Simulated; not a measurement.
**TlBr: single-point calculation**

The run: single-point calculation of TlBr (Pm-3m, 2 atoms in the cell). Method and program: DFT PBE, scalar-relativistic, plane waves, PAW, no spin polarisation.

Figures and captions count atoms from 1; the log counts them from 0 in places.

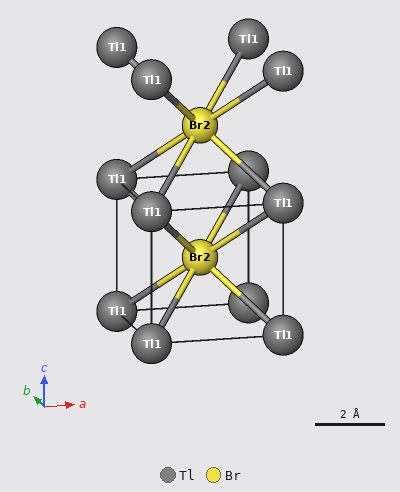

Fig. 1: The structure (ball-and-stick view of the cell of the calculation, repeated 1 × 1 × 2, seen slightly off an axis; atoms are numbered from 1 in the order of the input). Near neighbours in the crystal (not all of them lie inside the picture): Tl has 8 Br at 3.44 Å; Br has 8 Tl at 3.44 Å.

## Input
```yaml
crystal:
  lattice:
    - [3.970000571, 0.0, 0.0]
    - [0.0, 3.970000571, 0.0]
    - [0.0, 0.0, 3.970000571]
  atoms:
    - { symbol: Tl, position: [0.0, 0.0, 0.0] }
    - { symbol: Br, position: [0.5, 0.5, 0.5] }
basis:
  ecutwfc: 420
  ecutrho_ratio: 4
kpoints:
  mp_grid: { grid: [8, 8, 8] }
hamiltonian:
  xc: pbe
scf:
  occupations: { method: gaussian, width: 0.05 }
output:
  forces: true
  stress: true
  eigenvalues: true
  eigenstates:
    kpoints:
      - [0.0, 0.0, -0.5]
      - [0.007582143, 0.0, -0.5]
      - [-0.007582143, 0.0, -0.5]
      - [0.0, 0.007582143, -0.5]
      - [0.0, -0.007582143, -0.5]
      - [0.0, 0.0, -0.492417857]
      - [0.0, 0.0, -0.507582143]
      - [0.005361384, 0.005361384, -0.5]
      - [-0.005361384, -0.005361384, -0.5]
      - [0.005361384, 0.0, -0.494638616]
      - [-0.005361384, 0.0, -0.505361384]
      - [0.0, 0.005361384, -0.494638616]
      - [0.0, -0.005361384, -0.505361384]
      - [0.004377552, 0.004377552, -0.495622448]
      - [-0.004377552, -0.004377552, -0.504377552]
      - [0.0, 0.0, -0.5]
      - [0.007582143, 0.0, -0.5]
      - [-0.007582143, 0.0, -0.5]
      - [0.0, 0.007582143, -0.5]
      - [0.0, -0.007582143, -0.5]
      - [0.0, 0.0, -0.492417857]
      - [0.0, 0.0, -0.507582143]
      - [0.005361384, 0.005361384, -0.5]
      - [-0.005361384, -0.005361384, -0.5]
      - [0.005361384, 0.0, -0.494638616]
      - [-0.005361384, 0.0, -0.505361384]
      - [0.0, 0.005361384, -0.494638616]
      - [0.0, -0.005361384, -0.505361384]
      - [0.004377552, 0.004377552, -0.495622448]
      - [-0.004377552, -0.004377552, -0.504377552]
    de_dk: true
    e_range: [-1.51753279487, 1.517532794838]
```

Launch command:
```bash
dft run input.yaml --threads 4 --pin off --max-ram 9216MiB --backend cpu --events-out ev --progress --plain --runs-dir out
```

## What the program printed
```
Engine: dft, x86_64-unknown-linux-gnu
Pseudopotentials: kind: paw
Pseudopotential: Tl, paw, valence charge 13, recommended cutoff 420 eV (normal), Tl.paw
Pseudopotential: Br, paw, valence charge 7, recommended cutoff 420 eV (normal), Br.paw
Functional definition: PBE
  parameter kappa = 0.804
  parameter beta = 0.06672455060314922
  exchange = pbe_x(kappa = kappa, mu = beta*pi^2/3)
  correlation = pbe_c(beta = beta)
Crystal: 2 atoms, lattice volume = 62.571 Å³
Basis set: ecut = 420 eV, 1237 PW (Γ), exchange–correlation on 54×54×54 points (8 copies of the dense FFT grid, shifted against one another)
Bands: 14, of which v1, the nominal top of the filled ones, is band 10 counted from 1 (9 counted from 0)
Symmetry: 48 space group operations
Space group: Pm-3m (ITA 221), of the structure as read, at distance tolerance 4.0e-5 Å
k-points: 35 of 512
Non-local potential: Tl, projectors of the file, l = 0: 2, l = 1: 2, l = 2: 2, l = 3: 1
Non-local potential: Br, projectors of the file, l = 0: 2, l = 1: 2, l = 2: 2
PAW form: soft (Blöchl's): semilocal exchange-correlation on the pseudo side does not see the compensation charge
PAW one-centre angular grid: Tl, 590 points (default); XC on 64 Gauss nodes
PAW one-centre angular grid: Br, 110 points (default); XC on 64 Gauss nodes
Initial density: superposition of atomic densities (neutral atoms: chi_scale 0, normalization atom), corrected by the library's trained network
Initial wavefunctions: pseudopotential atomic-orbital guess
Functional: x = pbe(κ = 0.804, μ = 0.2195149727645171), c = pbe(β = 0.06672455060314922)
SCF iter   1: F=—  HF=-14228.990957 eV  |F-HF|=—  |Δ(HF+E_count)|=         —  Δρ=6.36e-4  dr2=4.27e-4  ethr=1.77e-3  ⟨swp⟩=6.4  Hψ=2824  notcnv=0
preconditioner: auto → Resta (q_TF=auto, 2.256 Å⁻¹)  ε∞=3.6  [insulator: Δε(μ)=1.829 eV  Ē_g=13.057 eV  σ=0.050 eV  W_gap=1.00  n_scr=18 (ndim 8)  ℏωp=21.0 eV  f_vac=0.000  D(μ)=0.00/eV (n_scr^D=0)  ε∞_Penn≈3.6]
SCF iter   2: F=—  HF=-14228.990210 eV  |F-HF|=—  |Δ(HF+E_count)|=   7.47e-4  Δρ=7.38e-4  dr2=7.32e-4  ethr=2.13e-6  ⟨swp⟩=3.4  Hψ=1382  notcnv=0
SCF iter   3: F=—  HF=-14228.990103 eV  |F-HF|=—  |Δ(HF+E_count)|=   1.08e-4  Δρ=5.18e-4  dr2=3.69e-4  ethr=2.13e-6  ⟨swp⟩=1.0  Hψ=490  notcnv=0
SCF iter   4: F=—  HF=-14228.990024 eV  |F-HF|=—  |Δ(HF+E_count)|=   7.85e-5  Δρ=2.90e-4  dr2=1.12e-4  ethr=1.84e-6  ⟨swp⟩=1.0  Hψ=491  notcnv=0
SCF iter   5: F=—  HF=-14228.989993 eV  |F-HF|=—  |Δ(HF+E_count)|=   3.10e-5  Δρ=1.75e-4  dr2=2.85e-5  ethr=5.62e-7  ⟨swp⟩=1.4  Hψ=545  notcnv=0
SCF iter   6: F=—  HF=-14228.990025 eV  |F-HF|=—  |Δ(HF+E_count)|=   3.16e-5  Δρ=1.33e-4  dr2=1.69e-5  ethr=1.43e-7  ⟨swp⟩=2.0  Hψ=840  notcnv=0
SCF iter   7: F=—  HF=-14228.990022 eV  |F-HF|=—  |Δ(HF+E_count)|=   2.43e-6  Δρ=2.39e-5  dr2=2.32e-7  ethr=8.43e-8  ⟨swp⟩=2.0  Hψ=840  notcnv=0
SCF iter   8: F=—  HF=-14228.990022 eV  |F-HF|=—  |Δ(HF+E_count)|=   5.41e-7  Δρ=4.22e-5  dr2=2.56e-6  ethr=1.16e-9  ⟨swp⟩=2.0  Hψ=841  notcnv=0
SCF iter   9: F=—  HF=-14228.990022 eV  |F-HF|=—  |Δ(HF+E_count)|=   5.08e-7  Δρ=5.25e-5  dr2=3.86e-6  ethr=1.16e-9  ⟨swp⟩=2.0  Hψ=654  notcnv=0
SCF iter  10: F=—  HF=-14228.990021 eV  |F-HF|=—  |Δ(HF+E_count)|=   1.10e-6  Δρ=1.06e-5  dr2=1.53e-7  ethr=1.16e-9  ⟨swp⟩=2.1  Hψ=843  notcnv=0
SCF iter  11: F=—  HF=-14228.990021 eV  |F-HF|=—  |Δ(HF+E_count)|=   4.63e-8  Δρ=1.09e-6  dr2=1.47e-9  ethr=7.67e-10  ⟨swp⟩=2.1  Hψ=620  notcnv=0
SCF iter  12: F=-14228.990021 eV  HF=-14228.990021 eV  |F-HF|=3.64e-12  |Δ(HF+E_count)|=  5.86e-10  Δρ=1.16e-7  dr2=7.23e-12  ethr=1.00e-12  ⟨swp⟩=5.7  Hψ=2854  notcnv=0
SCF 1 converged in 12 iterations: F = -14228.990021 eV  dr2 = 7.23e-12
  greatest PAW one-centre occupation: 0.967 electrons in one spin orbital (limit 2), on the Tl atom at site 0 (counted from 0), in its partial waves of l = 2
```

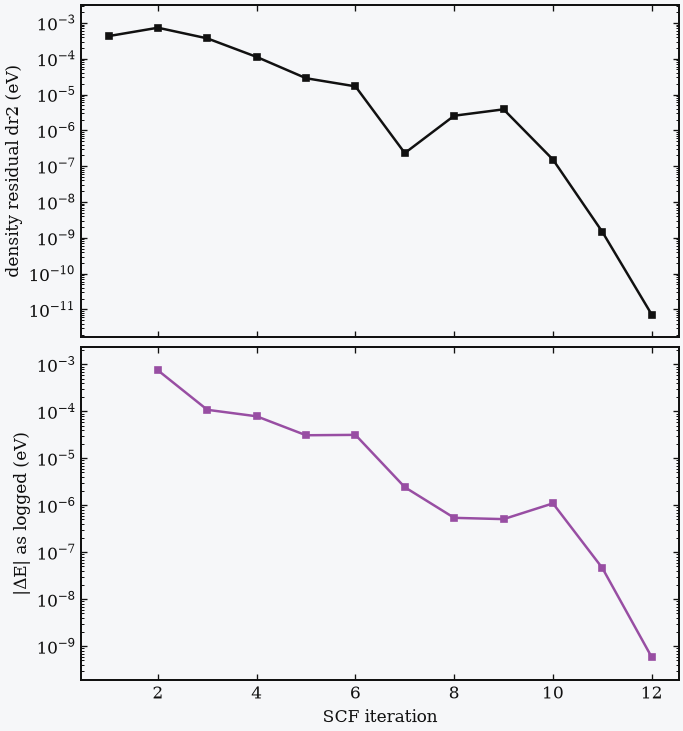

Fig. 2: Convergence of the self-consistent field: density residual dr2 and size of the energy change against the SCF iteration. The residual comes down, with one marked jump up, by a factor of about 10, at step 8.

```
NSCF: frozen V_eff on 30 k-points
SCF converged after 12 iterations
Free energy (F): -14228.990021 eV
Harris-Foulkes:  -14228.990021 eV  (|F-HF|=3.64e-12)
Internal energy: -14228.990021 eV  (E = F + TS)
E sigma→0 (E₀):  -14228.990021 eV
Fermi energy:    6.176529 eV
--- Per-component energies (eV) ---
  E_band       = -39.959962
  E_kinetic    = 464.838905
  E_local      = -1216.277789  (includes V_loc(G=0)·N_el)
  E_nonlocal   = 388.137657
  E_hartree    = 424.955029
  E_xc         = -495.669599
  E_vxc        = -245.864151  (∫ρ·V_xc dr)
  E_paw        = -12408.540323  (= ΣΔE_a)
  E_vpaw       = -280.704671  (= ΣTr[D̂ρ^β])
  E_aug_tail   = 0.000033  (compensation charges beyond the density's cutoff)
  E_ewald      = -1386.433933
  E_smearing   = -0.000000  (= −TS)
  E_closure    = 0.000000  (closes the sum)
  Σ components = -14228.990021   (vs F -14228.990021, Δ=0.00e0)
--- Forces (eV/Å), atoms counted from 1 ---
  atom   1  Tl     0.00000000     0.00000000     0.00000000
  atom   2  Br     0.00000000    -0.00000000     0.00000000
  max |Σ_I F_I| component: 3.68e-30 eV/Å
--- Stress (GPa, compression-positive) ---
        1.427034       0.000000       0.000000
        0.000000       1.427034       0.000000
        0.000000       0.000000       1.427034
  P = ⅓ Tr σ = 1.4270 GPa (14.270 kbar)
--- Band table (eV; the first three rows and the last of 35) ---
  k-point 0: bands = ["-8.5284", "-4.8716", "-4.8716", "-4.6913", "-4.6913", "-4.6913", "0.5946", "3.9159", "3.9159", "3.9159", "12.2439", "12.2439", "12.5096", "12.5096"]
  k-point 1: bands = ["-8.4949", "-4.8700", "-4.8518", "-4.7005", "-4.7005", "-4.6905", "0.4539", "3.9835", "3.9835", "4.0063", "11.0267", "12.2861", "12.2861", "12.3408"]
  k-point 2: bands = ["-8.4112", "-4.8662", "-4.8050", "-4.7226", "-4.7226", "-4.6885", "0.1226", "4.1553", "4.1553", "4.3138", "9.3396", "11.7534", "11.7534", "12.6181"]
  k-point 34: bands = ["-7.9779", "-4.8302", "-4.8302", "-4.8302", "-4.6346", "-4.6346", "2.5146", "3.2945", "3.2945", "3.2945", "7.3666", "7.3666", "7.3666", "18.1086"]
```

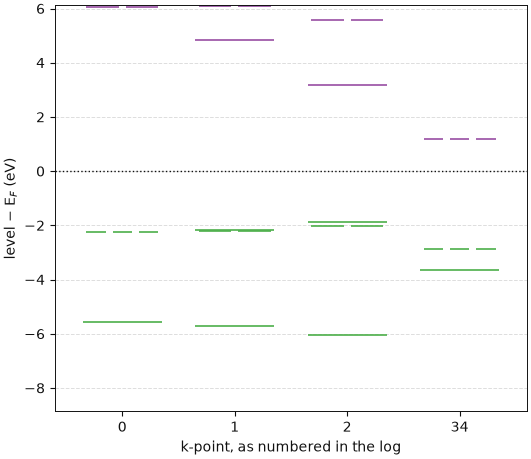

Fig. 3: Kohn–Sham levels near the Fermi level (dotted) at the few k-points that the log prints; levels within 0.02 eV of each other stand side by side. Among these points the highest filled and lowest empty levels are 3.05 eV apart; the gap on the full mesh, 1.84 eV, has an edge at a point that isn't printed.

## Results in brief

```json
{"quantity": "outcome", "value": "converged"}
{"quantity": "space group (tolerance 0.01 Å)", "value": "Pm-3m (221)"}
{"quantity": "electrons treated", "value": "20"}
{"quantity": "free energy", "value": "−14228.9900 eV"}
{"quantity": "Fermi energy", "value": "6.177 eV"}
{"quantity": "gap on the k-point mesh", "value": "1.84 eV"}
{"quantity": "pressure", "value": "1.43 GPa"}
{"quantity": "largest force (length of the vector)", "value": "under 0.001 eV/Å"}
{"quantity": "hardware", "value": "4 threads of Intel Xeon @ 2.50GHz (Skylake/Cascade Lake), 16 GiB of memory available, shared host"}
{"quantity": "wall time", "value": "1.5 s (CPU time 4.6 s)"}
{"quantity": "peak memory", "value": "0.4 GiB"}
```

## Remarks

Spin–orbit coupling is left out, which matters for Tl.
